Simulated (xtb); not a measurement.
## C2H7NSi (charge +1): geometry relaxation (part 1 of 5)

The run: geometry relaxation of C2H7NSi, charge +1, multiplicity 2. Method and program: GFN0-xTB (xtb 6.7.1).

The geometry comes from this level: PBE0-D4/def2-TZVP.

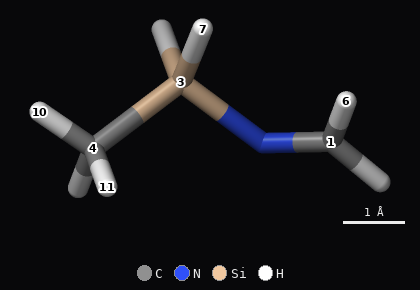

Fig. 1: The structure as given in the input (stick view, seen on its broad side; atoms are numbered from 1 in the order of the input). Bond lengths as drawn: C–H 1.09 to 1.10 Å, C–N 1.26 Å, C–Si 1.86 Å, H–Si 1.49 to 1.50 Å and N–Si 1.75 Å.

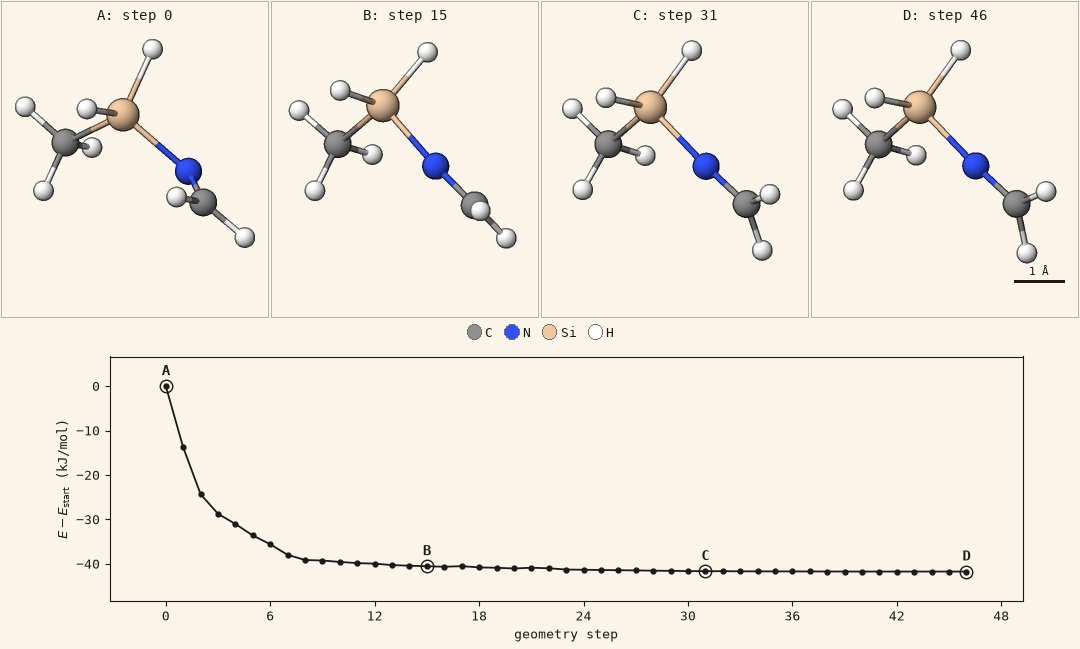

Fig. 2: Frames of the relaxation (ball-and-stick view, seen at a tilt) above the curves, on which the letters mark them (steps are counted from 0).

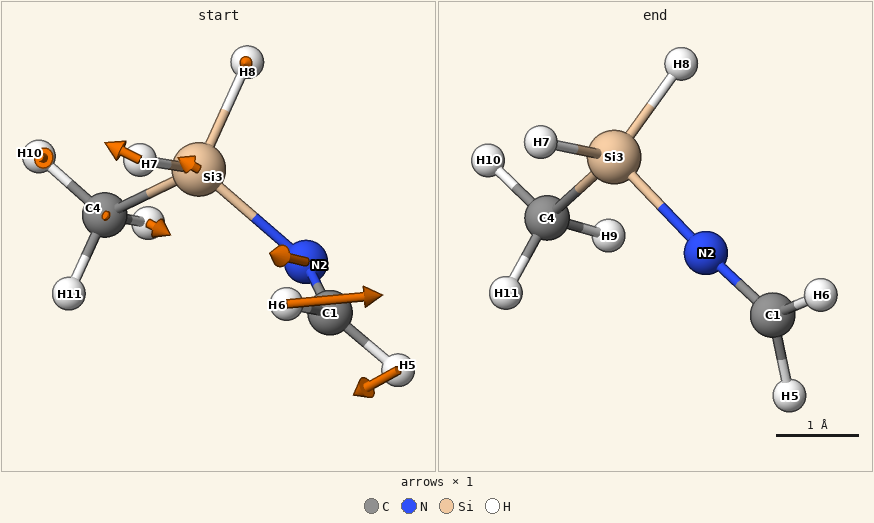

Fig. 3: Before (left) and after (right) the relaxation, at one scale (ball-and-stick view, seen at a tilt). The orange arrows give the displacements, at true length. The atom that moves furthest after the best rigid fit is H6 (1.20 Å). By element the largest moves are H 1.20 Å, N 0.74 Å, Si 0.33 Å, C 0.09 Å. Among the contacts that change: Si3–H7 1.497 → 1.448 Å, Si3–H8 1.486 → 1.448 Å, C1–N2 1.257 → 1.221 Å, N2–Si3 1.747 → 1.731 Å. Among the angles that change: C1–N2–Si3 124.0° → 175.1°, N2–Si3–H7 110.9° → 103.8°, H7–Si3–H8 108.7° → 114.8°. After 46 geometry steps the energy has fallen by 41.7 kJ/mol. (Atoms are counted from 1 in the order of the input.)

The input and output of the run follow.

### The input (mol.xyz)
```
11
C2H7NSi
C     -0.76320000     2.02720000     0.38990000
N     -0.74950000     1.00160000    -0.33640000
Si    -0.37920000    -0.60280000     0.24740000
C      1.06860000    -1.27100000    -0.71320000
H     -0.99770000     3.00900000    -0.03950000
H     -0.55030000     2.02360000     1.47190000
H     -0.07510000    -0.58160000     1.71340000
H     -1.59040000    -1.43470000     0.02340000
H      0.84950000    -1.27020000    -1.78300000
H      1.29280000    -2.29600000    -0.40790000
H      1.95990000    -0.66220000    -0.54550000
```

Launch command:
```bash
xtb mol.xyz --json -o vtight --gfn 0 --chrg 1 --uhf 1 > out.txt
```

### Output
```
* xtb version 6.7.1
   ID    Z sym.   atoms
    1    6 C      1, 4
    2    7 N      2
    3   14 Si     3
    4    1 H      5-11

           -------------------------------------------------
          |                Calculation Setup                |
           -------------------------------------------------

          program call               : xtb mol.xyz --json -o vtight --gfn 0 --chrg 1 --uhf 1
          coordinate file            : mol.xyz
          omp threads                :                     1

           -------------------------------------------------
          |                 G F N 0 - x T B                 |
           -------------------------------------------------

      * Hamiltonian:
        H0-scaling (s, p, d)           2.000000    2.486800    2.270000
        zeta-weighting                 1.000000
      * Dispersion:
        s8                             2.850000
        a1                             0.800000
        a2                             4.600000
        s9                             0.000000
      * Repulsion:
        kExp                           1.500000
        rExp                           1.000000
      * Coulomb:
        alpha                          0.000000
        third order                    atomic
        anisotropic                    false
      * Polar bond correction:
        rad-shift                      0.053700
        strength                      -0.012900
        en-exp                         3.484700
        en-scale                       0.509700

          ...................................................
          :                      SETUP                      :
          :.................................................:
          :  # basis functions                  36          :
          :  # atomic orbitals                  35          :
          :  # shells                           23          :
          :  # electrons                        23          :
          :  electronic temp.          300.0000000     K    :
          :  accuracy                    1.0000000          :
          :  -> integral cutoff          0.2500000E+02      :
          :  -> integral neglect         0.1000000E-07      :
          ...................................................
  Checking positiv definite overlap ...  done.

         #    Occupation            Energy/Eh            Energy/eV
      -------------------------------------------------------------
         1        2.0000           -0.7072377             -19.2449
       ...           ...                  ...                  ...
         6        2.0000           -0.5289735             -14.3941
         7        2.0000           -0.5285349             -14.3822
         8        2.0000           -0.5080136             -13.8238
         9        2.0000           -0.4927467             -13.4083
        10        2.0000           -0.4736095             -12.8876
        11        1.9998           -0.4448059             -12.1038
        12        1.0002           -0.4284759             -11.6594 (HOMO)
        13                         -0.2951276              -8.0308 (LUMO)
        14                         -0.2145356              -5.8378
        15                         -0.2106342              -5.7316
        16                         -0.1932047              -5.2574
        17                         -0.1513301              -4.1179
       ...                                ...                  ...
        35                          0.8160882              22.2069
      -------------------------------------------------------------
                  HL-Gap            0.1333482 Eh            3.6286 eV
             Fermi-level            0.0000000 Eh            0.0000 eV

 EHT (total)                   0 d,  0 h,  0 min,  0.002 sec
 EHT setup                      ...        0 min,  0.000 sec (  2.640%)
 Coordination number            ...        0 min,  0.000 sec (  1.547%)
 EEQ model density              ...        0 min,  0.000 sec (  1.436%)
 D4 Dispersion                  ...        0 min,  0.000 sec (  5.218%)
 Integral evaluation            ...        0 min,  0.001 sec ( 28.518%)
 Cholesky factorization         ...        0 min,  0.000 sec (  1.493%)
 Zeroth order Hamiltonian       ...        0 min,  0.000 sec ( 11.375%)
 Gradient calculation           ...        0 min,  0.001 sec ( 43.103%)

         :::::::::::::::::::::::::::::::::::::::::::::::::::::
         ::                     SUMMARY                     ::
         :::::::::::::::::::::::::::::::::::::::::::::::::::::
         :: total energy             -11.109533388391 Eh    ::
         :: gradient norm              0.068073264810 Eh/a0 ::
         :: HOMO-LUMO gap              3.628590142705 eV    ::
         ::.................................................::
         :: H0 energy                -12.538276405469 Eh    ::
         :: repulsion energy           0.181983110991 Eh    ::
         :: electrostat energy         1.259347330366 Eh    ::
         :: -> Gsolv                   0.000000000000 Eh    ::
         ::    -> Gsasa                0.000000000000 Eh    ::
         ::    -> Gshift               0.000000000000 Eh    ::
         :: dispersion energy         -0.002050087711 Eh    ::
         :: short-range corr.         -0.010537336568 Eh    ::
         :: add. restraining           0.000000000000 Eh    ::
         :: total charge               1.000000000000 e     ::
         :::::::::::::::::::::::::::::::::::::::::::::::::::::

      -----------------------------------------------------------
     |                   =====================                   |
     |                        A N C O P T                        |
     |                   =====================                   |
     |               Approximate Normal Coordinate               |
     |                Rational Function Optimizer                |
      -----------------------------------------------------------
      -----------------------------------------------------------
     |                   =====================                   |
     |                        A N C O P T                        |
     |                   =====================                   |
     |               Approximate Normal Coordinate               |
     |                Rational Function Optimizer                |
      -----------------------------------------------------------

          ...................................................
          :                      SETUP                      :
          :.................................................:
          :   optimization level         verytight          :
          :   max. optcycles                   220          :
          :   ANC micro-cycles                  20          :
          :   degrees of freedom                27          :
          :.................................................:
          :   RF solver                   davidson          :
          :   write xtbopt.log                true          :
          :   linear?                        false          :
          :   energy convergence         0.1000000E-06 Eh   :
          :   grad. convergence          0.2000000E-03 Eh/α :
          :   maxmium RF displ.          1.0000000          :
          :   Hlow (freq-cutoff)         0.1000000E-01      :
          :   Hmax (freq-cutoff)         5.0000000          :
          :   S6 in model hess.         20.0000000          :
          ...................................................

generating ANC from exact Hessian ...
Using Lindh-Hessian (1995)
 Shifting diagonal of input Hessian by    6.8809185549384942E-003
 Lowest  eigenvalues of input Hessian
    0.000000    0.000000    0.000000    0.000000    0.000000    0.000000
    0.010000    0.012496    0.012945    0.018477    0.021260    0.022557
    0.027761    0.033939    0.043382    0.053649    0.062749    0.087656
 Highest eigenvalues
    0.941762    1.048253    1.076746    1.085870    1.328634    2.060252

........................................................................
.............................. CYCLE    1 ..............................
........................................................................
     Diagonalization            ...        0 min,  0.000 sec
 * total energy  :   -11.1095334 Eh     change        0.0000000E+00 Eh
   gradient norm :     0.0680732 Eh/α   predicted     0.0000000E+00 (   0.00%)
   displ. norm   :     0.2174440 α      lambda       -0.6743869E-02
   maximum displ.:     0.0875534 α      in ANC's #9, #8, #4, ...

........................................................................
.............................. CYCLE    2 ..............................
........................................................................
     Diagonalization            ...        0 min,  0.000 sec
 * total energy  :   -11.1147908 Eh     change       -0.5257442E-02 Eh
   gradient norm :     0.0347118 Eh/α   predicted    -0.3531363E-02 ( -32.83%)
   displ. norm   :     0.3641716 α      lambda       -0.5983177E-02
   maximum displ.:     0.1996570 α      in ANC's #9, #4, #11, ...

........................................................................
.............................. CYCLE    3 ..............................
........................................................................
     Diagonalization            ...        0 min,  0.000 sec
 * total energy  :   -11.1188005 Eh     change       -0.4009718E-02 Eh
   gradient norm :     0.0180098 Eh/α   predicted    -0.3388331E-02 ( -15.50%)
   displ. norm   :     0.3590679 α      lambda       -0.2558442E-02
   maximum displ.:     0.1917516 α      in ANC's #4, #9, #3, ...

........................................................................
.............................. CYCLE    4 ..............................
........................................................................
     Diagonalization            ...        0 min,  0.000 sec
 * total energy  :   -11.1204788 Eh     change       -0.1678265E-02 Eh
   gradient norm :     0.0194646 Eh/α   predicted    -0.1444155E-02 ( -13.95%)
   displ. norm   :     0.3355850 α      lambda       -0.1788875E-02
   maximum displ.:     0.1941681 α      in ANC's #4, #9, #5, ...

........................................................................
.............................. CYCLE    5 ..............................
........................................................................
     Diagonalization            ...        0 min,  0.000 sec
 * total energy  :   -11.1213495 Eh     change       -0.8707267E-03 Eh
   gradient norm :     0.0207621 Eh/α   predicted    -0.9951653E-03 (  14.29%)
   displ. norm   :     0.2119690 α      lambda       -0.1545251E-02
   maximum displ.:     0.0984411 α      in ANC's #4, #6, #5, ...

........................................................................
.............................. CYCLE    6 ..............................
........................................................................
     Diagonalization            ...        0 min,  0.000 sec
 * total energy  :   -11.1223361 Eh     change       -0.9865459E-03 Eh
   gradient norm :     0.0149520 Eh/α   predicted    -0.8073407E-03 ( -18.16%)
   displ. norm   :     0.2270487 α      lambda       -0.9543281E-03
   maximum displ.:     0.1213034 α      in ANC's #5, #4, #3, ...

........................................................................
.............................. CYCLE    7 ..............................
........................................................................
     Diagonalization            ...        0 min,  0.000 sec
 * total energy  :   -11.1230905 Eh     change       -0.7544210E-03 Eh
   gradient norm :     0.0129011 Eh/α   predicted    -0.5017623E-03 ( -33.49%)
   displ. norm   :     0.3259183 α      lambda       -0.1296178E-02
   maximum displ.:     0.1797468 α      in ANC's #3, #5, #4, ...
```

Cost: the xtb run behind this (11 atoms in its input) took 0.12 s of wall time on one thread of Intel Xeon 6975P-C (Granite Rapids). The host was shared with other jobs, which can slow a run.
